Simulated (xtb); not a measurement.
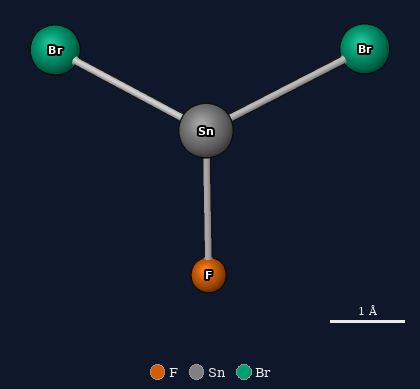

*The structure as given in the input (ball-and-stick view, seen at a tilt). Sticks mark near contacts.*

Bond lengths as drawn: Br–Sn 2.63 Å and F–Sn 2.09 Å.

Run report: SnBr$_{2}$F, geometry relaxation (part 1 of 2)

The run: geometry relaxation of SnBr$_{2}$F, multiplicity 2. Method and program: GFN1-xTB (xtb 6.7.1).

The geometry comes from this level: GFN2-xTB.

**Log**
```
* xtb version 6.7.1
   ID    Z sym.   atoms
    1    9 f      1
    2   50 sn     2
    3   35 br     3, 4

           -------------------------------------------------
          |                Calculation Setup                |
           -------------------------------------------------

          program call               : xtb -u 1 --gfn 1 -o vtight --parallel 1 -- struc.tmol
          coordinate file            : struc.tmol
          omp threads                :                     1

           -------------------------------------------------
          |                 G F N 1 - x T B                 |
           -------------------------------------------------

      * Hamiltonian:
        H0-scaling (s, p, d)           1.850000    2.250000    2.000000
        zeta-weighting                 0.000000
      * Dispersion:
        s8                             2.400000
        a1                             0.630000
        a2                             5.000000
        s9                             0.000000
      * Repulsion:
        kExp                           1.500000
        rExp                           1.000000
      * Coulomb:
        alpha                          2.000000
        third order                    atomic
        anisotropic                    false
      * Halogen bond correction:
        rad-scale                      1.300000
        damping                        0.440000

          ...................................................
          :                      SETUP                      :
          :.................................................:
          :  # basis functions                  34          :
          :  # atomic orbitals                  31          :
          :  # shells                           11          :
          :  # electrons                        25          :
          :  # halogen bonds                     0          :
          :  max. iterations                   250          :
          :  Hamiltonian                  GFN1-xTB          :
          :  restarted?                      false          :
          :  GBSA solvation                  false          :
          :  PC potential                    false          :
          :  electronic temp.          300.0000000     K    :
          :  accuracy                    1.0000000          :
          :  -> integral cutoff          0.2500000E+02      :
          :  -> integral neglect         0.1000000E-07      :
          :  -> SCF convergence          0.1000000E-05 Eh   :
          :  -> wf. convergence          0.2000000E-04 e    :
          :  Broyden damping             0.4000000          :
          :  net charge                          0          :
          :  unpaired electrons                  1          :
          ...................................................

 iter      E             dE          RMSdq      gap      omega  full diag
   1    -15.2977438 -0.152977E+02  0.523E+00    4.23       0.0  T
   2    -15.1970274  0.100716E+00  0.677E+00    5.35       1.0  T
   3    -15.4747655 -0.277738E+00  0.342E+00    5.45       1.0  T
   4    -15.4795921 -0.482658E-02  0.282E+00    5.42       1.0  T
   5    -15.4482588  0.313333E-01  0.201E+00    5.12       1.0  T
   6    -15.4725722 -0.243134E-01  0.118E+00    5.21       1.0  T
   7    -15.4824789 -0.990665E-02  0.114E-01    5.26       1.0  T
   8    -15.4825452 -0.663704E-04  0.220E-02    5.28       2.3  T
   9    -15.4825445  0.733094E-06  0.182E-02    5.28       2.7  T
  10    -15.4825475 -0.301069E-05  0.339E-03    5.28      14.8  T
  11    -15.4825476 -0.858704E-07  0.144E-03    5.28      34.6  T
  12    -15.4825476 -0.150584E-07  0.209E-04    5.28     239.4  T
  13    -15.4825476 -0.285672E-09  0.634E-06    5.28    7889.1  T
  14    -15.4825476 -0.309086E-12  0.260E-06    5.28   19196.6  T

   *** convergence criteria satisfied after 14 iterations ***

         #    Occupation            Energy/Eh            Energy/eV
      -------------------------------------------------------------
         1        2.0000           -0.9600108             -26.1232
       ...           ...                  ...                  ...
         7        2.0000           -0.4882453             -13.2858
         8        2.0000           -0.4771698             -12.9845
         9        2.0000           -0.4644266             -12.6377
        10        2.0000           -0.4601084             -12.5202
        11        2.0000           -0.4573139             -12.4441
        12        2.0000           -0.4549795             -12.3806
        13        1.0000           -0.4357067             -11.8562 (HOMO)
        14                         -0.2417472              -6.5783 (LUMO)
        15                         -0.2305410              -6.2733
        16                         -0.2258897              -6.1468
        17                         -0.1260879              -3.4310
        18                         -0.1215066              -3.3064
       ...                                ...                  ...
        31                          0.5213885              14.1877
      -------------------------------------------------------------
                  HL-Gap            0.1939595 Eh            5.2779 eV
             Fermi-level           -0.3920145 Eh          -10.6673 eV

 SCC (total)                   0 d,  0 h,  0 min,  0.009 sec
 SCC setup                      ...        0 min,  0.000 sec (  1.463%)
 Dispersion                     ...        0 min,  0.000 sec (  0.299%)
 classical contributions        ...        0 min,  0.000 sec (  0.129%)
 integral evaluation            ...        0 min,  0.002 sec ( 25.042%)
 iterations                     ...        0 min,  0.003 sec ( 35.311%)
 molecular gradient             ...        0 min,  0.003 sec ( 35.766%)
 printout                       ...        0 min,  0.000 sec (  1.855%)

         :::::::::::::::::::::::::::::::::::::::::::::::::::::
         ::                     SUMMARY                     ::
         :::::::::::::::::::::::::::::::::::::::::::::::::::::
         :: total energy             -15.478803994060 Eh    ::
         :: gradient norm              0.035322920240 Eh/a0 ::
         :: HOMO-LUMO gap              5.277906731127 eV    ::
         ::.................................................::
         :: SCC energy               -15.482547625654 Eh    ::
         :: -> electrostatic           0.036507225505 Eh    ::
         :: repulsion energy           0.005355458865 Eh    ::
         :: dispersion energy         -0.001611827271 Eh    ::
         :: halogen bond corr.         0.000000000000 Eh    ::
         :: add. restraining           0.000000000000 Eh    ::
         :: total charge              -0.000000000000 e     ::
         :::::::::::::::::::::::::::::::::::::::::::::::::::::

      -----------------------------------------------------------
     |                   =====================                   |
     |                        A N C O P T                        |
     |                   =====================                   |
     |               Approximate Normal Coordinate               |
     |                Rational Function Optimizer                |
      -----------------------------------------------------------
      -----------------------------------------------------------
     |                   =====================                   |
     |                        A N C O P T                        |
     |                   =====================                   |
     |               Approximate Normal Coordinate               |
     |                Rational Function Optimizer                |
      -----------------------------------------------------------

          ...................................................
          :                      SETUP                      :
          :.................................................:
          :   optimization level         verytight          :
          :   max. optcycles                   200          :
          :   ANC micro-cycles                  20          :
          :   degrees of freedom                 6          :
          :.................................................:
          :   RF solver                   davidson          :
          :   write xtbopt.log                true          :
          :   linear?                        false          :
          :   energy convergence         0.1000000E-06 Eh   :
          :   grad. convergence          0.2000000E-03 Eh/α :
          :   maxmium RF displ.          1.0000000          :
          :   Hlow (freq-cutoff)         0.1000000E-01      :
          :   Hmax (freq-cutoff)         5.0000000          :
          :   S6 in model hess.         20.0000000          :
          ...................................................

generating ANC from exact Hessian ...
Using Lindh-Hessian (1995)
 Shifting diagonal of input Hessian by    9.1299861350569809E-003
 Lowest  eigenvalues of input Hessian
    0.000000    0.000000    0.000000    0.000000    0.000000    0.000000
    0.010000    0.010132    0.010465    0.031133    0.039030    0.266664
 Highest eigenvalues
    0.010000    0.010132    0.010465    0.031133    0.039030    0.266664

........................................................................
.............................. CYCLE    1 ..............................
........................................................................

 iter      E             dE          RMSdq      gap      omega  full diag
   1    -15.4825476 -0.154825E+02  0.685E-08    5.28       0.0  T
   2    -15.4825476  0.195399E-13  0.166E-07    5.28  100000.0  T
   3    -15.4825476 -0.230926E-13  0.228E-08    5.28  100000.0  T
     SCC iter.                  ...        0 min,  0.001 sec
     gradient                   ...        0 min,  0.003 sec
 * total energy  :   -15.4788040 Eh     change       -0.6394885E-13 Eh
   gradient norm :     0.0353227 Eh/α   predicted     0.0000000E+00 (-100.00%)
   displ. norm   :     0.4981791 α      lambda       -0.1330803E-01
   maximum displ.:     0.4844706 α      in ANC's #4, #6, #2, ...

........................................................................
.............................. CYCLE    2 ..............................
........................................................................

 iter      E             dE          RMSdq      gap      omega  full diag
   1    -15.4880320 -0.154880E+02  0.110E+00    4.94       0.0  T
   2    -15.4903614 -0.232945E-02  0.542E-01    5.08       1.0  T
   3    -15.4927916 -0.243012E-02  0.249E-01    5.04       1.0  T
   4    -15.4931363 -0.344716E-03  0.107E-01    5.04       1.0  T
   5    -15.4931543 -0.179743E-04  0.695E-02    5.05       1.0  T
   6    -15.4931776 -0.233324E-04  0.510E-03    5.05       9.8  T
   7    -15.4931778 -0.175859E-06  0.141E-03    5.05      35.4  T
   8    -15.4931778 -0.916183E-08  0.151E-04    5.05     330.7  T
   9    -15.4931778 -0.184452E-09  0.133E-06    5.05   37585.5  T
     SCC iter.                  ...        0 min,  0.002 sec
     gradient                   ...        0 min,  0.004 sec
 * total energy  :   -15.4709136 Eh     change        0.7890440E-02 Eh
   gradient norm :     0.0852830 Eh/α   predicted    -0.8305422E-02 (-205.26%)
   displ. norm   :     0.3234081 α      lambda       -0.2725280E-01
   maximum displ.:     0.3111817 α      in ANC's #4, #6, #2, ...

........................................................................
.............................. CYCLE    3 ..............................
........................................................................

 iter      E             dE          RMSdq      gap      omega  full diag
   1    -15.4837900 -0.154838E+02  0.947E-01    5.37       0.0  T
   2    -15.4836231  0.166990E-03  0.892E-01    5.18       1.0  T
   3    -15.4888331 -0.521004E-02  0.420E-01    5.27       1.0  T
   4    -15.4904670 -0.163394E-02  0.998E-02    5.27       1.0  T
   5    -15.4904799 -0.128959E-04  0.296E-02    5.27       1.7  T
   6    -15.4904839 -0.395798E-05  0.291E-02    5.27       1.7  T
   7    -15.4904880 -0.411056E-05  0.582E-04    5.27      85.9  T
   8    -15.4904880 -0.856506E-09  0.203E-04    5.27     246.6  T
   9    -15.4904880 -0.276501E-09  0.650E-07    5.27   76976.9  T
  10    -15.4904880  0.124345E-13  0.129E-06    5.27   38711.9  T
     SCC iter.                  ...        0 min,  0.002 sec
     gradient                   ...        0 min,  0.004 sec
 * total energy  :   -15.4829441 Eh     change       -0.1203058E-01 Eh
   gradient norm :     0.0081360 Eh/α   predicted    -0.1505162E-01 (  25.11%)
   displ. norm   :     0.2685936 α      lambda       -0.1842165E-02
   maximum displ.:     0.1779953 α      in ANC's #5, #2, #3, ...

........................................................................
.............................. CYCLE    4 ..............................
........................................................................

 iter      E             dE          RMSdq      gap      omega  full diag
   1    -15.4842989 -0.154843E+02  0.592E-01    5.41       0.0  T
   2    -15.4650621  0.192368E-01  0.156E+00    5.31       1.0  T
   3    -15.4880610 -0.229988E-01  0.157E-01    5.40       1.0  T
   4    -15.4881588 -0.978429E-04  0.109E-01    5.40       1.0  T
   5    -15.4882186 -0.597398E-04  0.456E-02    5.40       1.1  T
   6    -15.4882301 -0.115324E-04  0.480E-03    5.40      10.4  T
   7    -15.4882303 -0.183019E-06  0.717E-04    5.40      69.7  T
   8    -15.4882303 -0.191637E-08  0.224E-04    5.40     222.9  T
   9    -15.4882303 -0.388894E-09  0.498E-06    5.40   10031.4  T
  10    -15.4882303 -0.186517E-12  0.643E-07    5.40   77722.5  T
     SCC iter.                  ...        0 min,  0.002 sec
     gradient                   ...        0 min,  0.004 sec
 * total energy  :   -15.4806656 Eh     change        0.2278494E-02 Eh
   gradient norm :     0.0346928 Eh/α   predicted    -0.9875320E-03 (-143.34%)
   displ. norm   :     0.1571399 α      lambda       -0.5060364E-02
   maximum displ.:     0.1449434 α      in ANC's #5, #2, #3, ...

........................................................................
.............................. CYCLE    5 ..............................
........................................................................

 iter      E             dE          RMSdq      gap      omega  full diag
   1    -15.4878689 -0.154879E+02  0.458E-01    5.49       0.0  T
   2    -15.4764301  0.114388E-01  0.121E+00    5.47       1.0  T
   3    -15.4901661 -0.137361E-01  0.113E-01    5.51       1.0  T
   4    -15.4902064 -0.403037E-04  0.822E-02    5.50       1.0  T
   5    -15.4902465 -0.400691E-04  0.163E-02    5.50       3.1  T
   6    -15.4902480 -0.149815E-05  0.170E-03    5.50      29.4  T
   7    -15.4902480 -0.235130E-07  0.277E-04    5.50     180.4  T
   8    -15.4902480 -0.245773E-09  0.542E-05    5.50     922.6  T
   9    -15.4902480 -0.221156E-10  0.793E-07    5.50   63036.6  T
     SCC iter.                  ...        0 min,  0.002 sec
     gradient                   ...        0 min,  0.003 sec
 * total energy  :   -15.4833377 Eh     change       -0.2672084E-02 Eh
   gradient norm :     0.0037476 Eh/α   predicted    -0.2592658E-02 (  -2.97%)
   displ. norm   :     0.0723997 α      lambda       -0.1389657E-03
   maximum displ.:     0.0628892 α      in ANC's #3, #2, #4, ...

........................................................................
.............................. CYCLE    6 ..............................
........................................................................

 iter      E             dE          RMSdq      gap      omega  full diag
   1    -15.4908073 -0.154908E+02  0.548E-02    5.42       0.0  T
   2    -15.4907695  0.377681E-04  0.820E-02    5.43       1.0  T
   3    -15.4908250 -0.555209E-04  0.250E-02    5.43       2.0  T
   4    -15.4908293 -0.430939E-05  0.105E-02    5.43       4.8  T
   5    -15.4908297 -0.381526E-06  0.698E-03    5.43       7.2  T
   6    -15.4908299 -0.151614E-06  0.205E-05    5.43    2443.7  T
   7    -15.4908299 -0.363087E-11  0.967E-06    5.43    5171.8  T
     SCC iter.                  ...        0 min,  0.002 sec
     gradient                   ...        0 min,  0.003 sec
 * total energy  :   -15.4833815 Eh     change       -0.4373518E-04 Eh
   gradient norm :     0.0019484 Eh/α   predicted    -0.6984742E-04 (  59.71%)
   displ. norm   :     0.0646916 α      lambda       -0.3352104E-04
   maximum displ.:     0.0548885 α      in ANC's #2, #3, #6, ...
```

The xtb run behind this (4 atoms in its input) took 0.12 s of wall time on one thread of Intel Xeon at 2.7 GHz. The command was `xtb -u 1 --gfn 1 -o vtight --parallel 1 -- struc.tmol > out.txt`. The host was shared, so the time is rough.
